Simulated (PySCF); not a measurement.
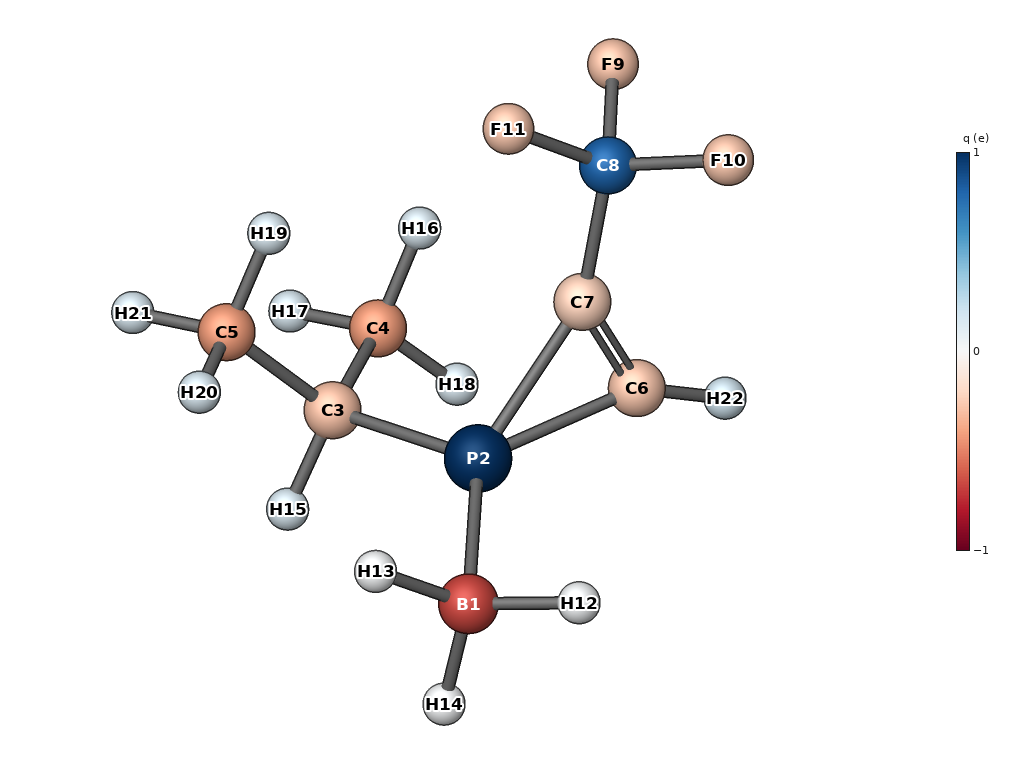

Atoms are coloured by their IAO charges. Computed geometry: GFN2-xTB optimisation. No frequency run is at hand to confirm it as a minimum. Level of theory: PBE0/pcSseg-1, gas phase (PySCF 2.14.0).

### Which atom carries the highest charge (most positive or least negative)?

P2 (0.99 e).

### And the lowest?

B1 (−0.66 e).

List the IAO charges.

| atom | value (e) |
| --- | --- |
| B1 | −0.66 |
| P2 | 0.99 |
| C3 | −0.28 |
| C4 | −0.42 |
| C5 | −0.42 |
| C6 | −0.27 |
| C7 | −0.23 |
| C8 | 0.81 |
| F9 | −0.28 |
| F10 | −0.27 |
| F11 | −0.27 |
| H12 | 0.03 |
| H13 | 0.02 |
| H14 | 0.02 |
| H15 | 0.15 |
| H16 | 0.14 |
| H17 | 0.15 |
| H18 | 0.14 |
| H19 | 0.14 |
| H20 | 0.15 |
| H21 | 0.15 |
| H22 | 0.19 |

The geometry is semi-empirical. Around B, P such bond lengths and angles can be off by a tenth of an ångström or more and by several degrees, and values that hang on the shape move with them.

The PBE0/pcSseg-1 NMR shielding run behind this (22 atoms in its input) took 3.3 min (wall time) on one thread (processor not recorded).
